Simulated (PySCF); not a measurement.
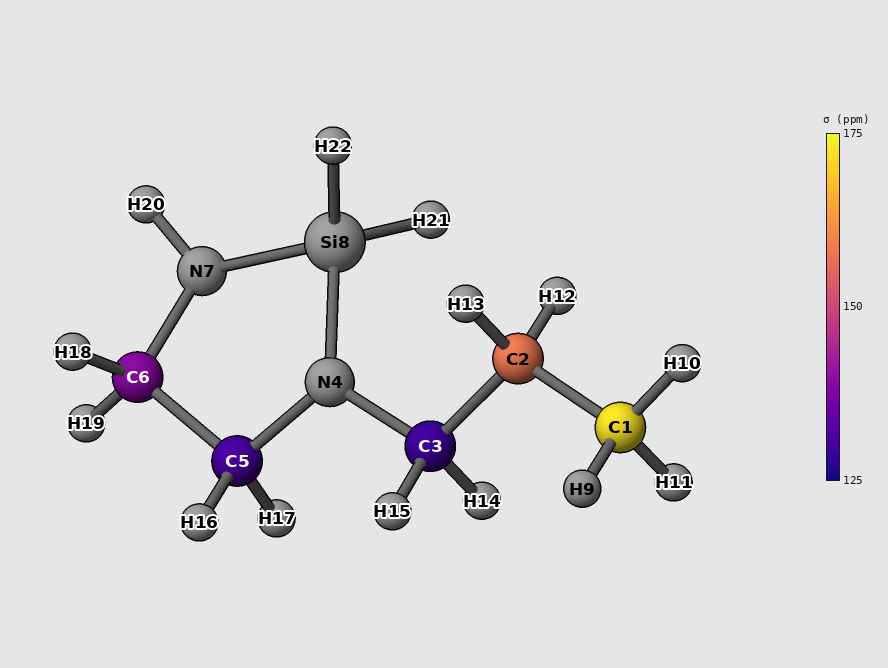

Atoms are coloured by their isotropic NMR shieldings (C only, the others grey). Computed geometry: GFN2-xTB optimisation. No frequency run is at hand to confirm it as a minimum. Method: GIAO PBE0/pcSseg-1 NMR shielding, non-relativistic, gas phase (PySCF 2.14.0).

Give the isotropic NMR shieldings of the C atoms atom by atom.

```json
{"atom": "C1", "σ (ppm)": "172.4"}
{"atom": "C2", "σ (ppm)": "158.5"}
{"atom": "C3", "σ (ppm)": "129.9"}
{"atom": "C5", "σ (ppm)": "131.1"}
{"atom": "C6", "σ (ppm)": "139.4"}
```

The geometry is semi-empirical. Around Si such bond lengths and angles can be off by a tenth of an ångström or more and by several degrees, and values that hang on the shape move with them.

Run time: the PBE0/pcSseg-1 NMR shielding run behind this (22 atoms in its input) needed 38 s (wall time) on one thread (processor not recorded).
